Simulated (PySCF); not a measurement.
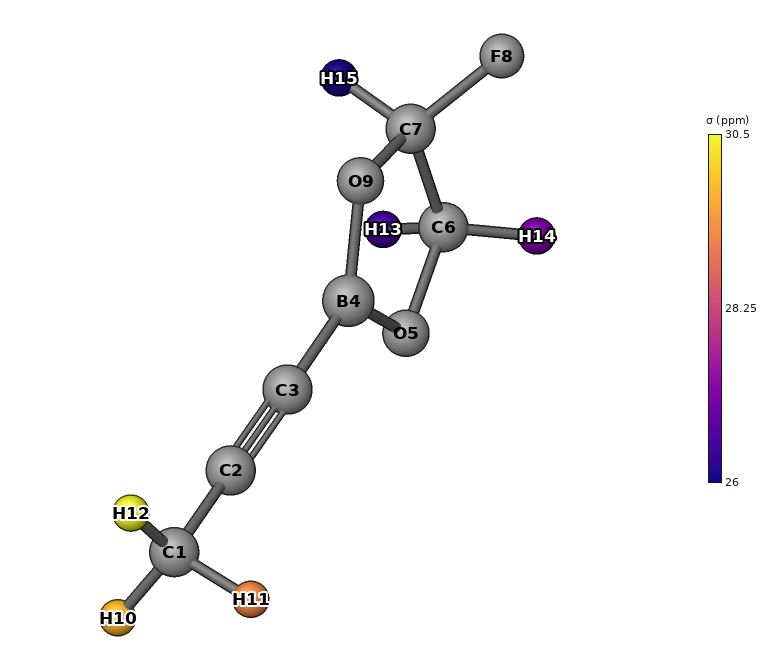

Atoms are coloured by their isotropic NMR shieldings (H only, the others grey). Geometry: a frame of a GFN2-xTB molecular-dynamics simulation, not a minimum. Method: GIAO PBE0/pcSseg-1 NMR shielding, non-relativistic, gas phase (PySCF 2.14.0).

Give the isotropic NMR shieldings of the H atoms atom by atom.

```csv
atom,σ (ppm)
H10,29.81
H11,29.24
H12,30.41
H13,26.49
H14,27.10
H15,26.07
```

Cost: the PBE0/pcSseg-1 NMR shielding run behind this (15 atoms in its input) took 68 s on one thread (processor not recorded).
